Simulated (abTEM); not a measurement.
# YAu seen along [001] in a scanning transmission electron microscope

YAu, cubic, space group Pm3̄m (No. 221), with a = 3.601 Å. Multislice simulation (abTEM) with 100 keV electrons focused to a probe of 25 mrad half-angle, through 22 Å of crystal along [001], with the atoms at rest. The potential is that of free atoms plus the change by bonding from a density by PBE in GPAW (a 450 eV cutoff and 7 × 7 × 7 k-points). The annular bright-field detector collects from 12 to 25 mrad. Symbols in the lower left quarter mark the atom columns.

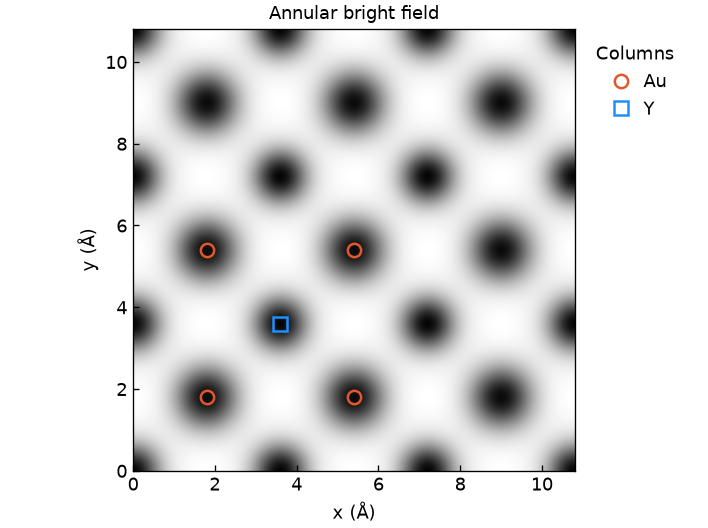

In the annular bright field atoms are dark: the Y column lies about 43 % under the open gap and Au about 42 %.

Whether YAu takes this structure at room conditions isn't tested here.

Measured cost: 7.8 s on 1 thread of Intel Xeon at 2.80GHz (Skylake/Cascade Lake), shared host (abTEM, STEM image, YAu).
